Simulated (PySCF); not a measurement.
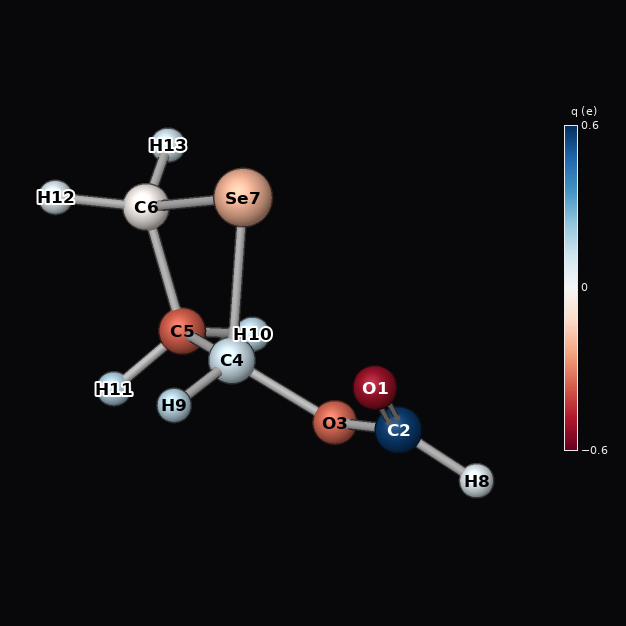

Atoms are coloured by their ESP-fitted charges. The computed structure is the end point of a PBE0-D3(BJ)/def2-SVP optimisation. No frequency run is at hand to confirm it as a minimum. Level of theory: PBE0/pcSseg-1 in acetonitrile (IEF-PCM) (PySCF 2.14.0).

Give the ESP-fitted charges atom by atom.

```
atom  value (e)
  O1      −0.51
  C2       0.57
  O3      −0.34
  C4       0.12
  C5      −0.36
  C6      −0.03
 Se7      −0.20
  H8       0.07
  H9       0.16
 H10       0.15
 H11       0.17
 H12       0.08
 H13       0.12
```

Time and hardware: the PBE0/pcSseg-1 NMR shielding run behind this (13 atoms in its input) took 39 s (wall time) on one thread (processor not recorded).
